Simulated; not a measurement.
# The crystal structure of BP

BP, hexagonal, space group P6₃/mmc (No. 194), with a = 3.066 Å and c = 5.077 Å. This is the relaxed structure, by PBE.

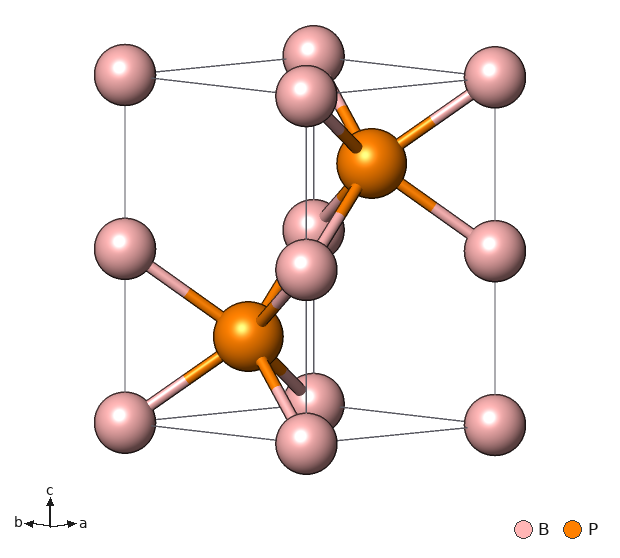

The frame is the conventional cell.

Each B has six P neighbours, 2.18 Å away, at the corners of a regular octahedron. Each P has six B neighbours, 2.18 Å away, at the corners of a trigonal prism. The bonds link all atoms into one three-dimensional net.

The conventional cell holds 2 formula units in 41.3 Å³, which makes a density of 3.36 g/cm³. This arrangement was built for the calculation; it isn't taken from a measured crystal.

Cost of the run (cell relaxation, PBE, BP, 4 atoms, k-mesh 15×15×8, cutoff 420 eV): 3.1 s of wall time on 4 threads of Arm Neoverse V1, shared host.
